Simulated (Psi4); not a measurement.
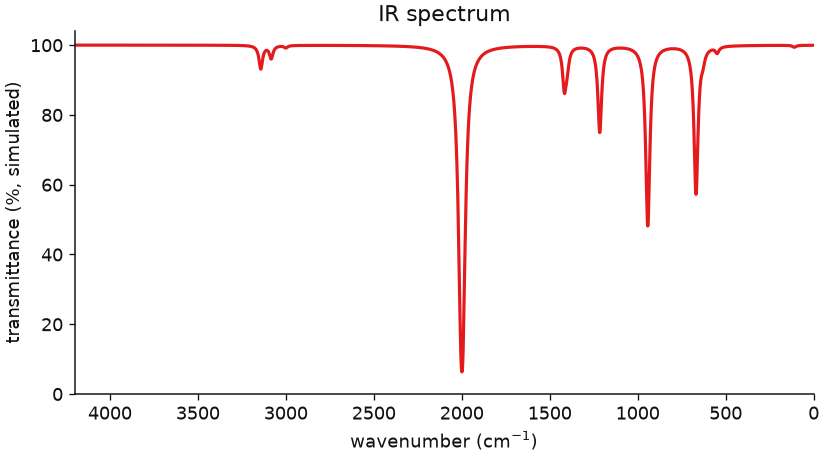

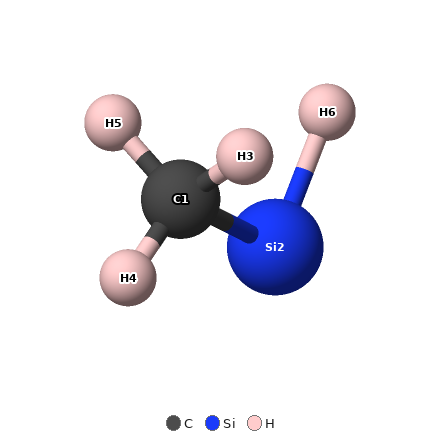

Infrared spectrum of CH₄Si, SMILES C[SiH]. Unscaled harmonic wavenumbers and double-harmonic intensities, r2SCAN/def2-SVP, Psi4, at a geometry relaxed at this level, isolated molecule. Lorentzian lines of 24 cm⁻¹ full width. Close modes add up in the curve.

### Which is the highest mode?

3142.5 cm⁻¹ (7.5 km/mol).

### Which lines are the most intense?

1999.2 cm⁻¹ (295.9 km/mol), 942.7 cm⁻¹ (78.3 km/mol) and 668.5 cm⁻¹ (59.2 km/mol).

### List the modes.

```csv
cm⁻¹,km/mol
109.3,0.6
548.3,1.9
629.2,2.8
668.5,59.2
942.7,78.3
1215.7,30.7
1401.4,5.6
1416.8,13.5
1999.2,295.9
3000.0,0.7
3083.3,4.0
3142.5,7.5
```

Known limits of this run: closed-shell singlet; other spin states weren't compared here; double-zeta basis.

Timing: the Psi4 run behind this (6 atoms in its input) took 4.6 min (wall time) on one thread of Intel Xeon Platinum 8375C (Ice Lake). Launch command: `psi4 -i calc.dat -o calc.out -n 1`. The host was shared with other jobs, which can slow a run.
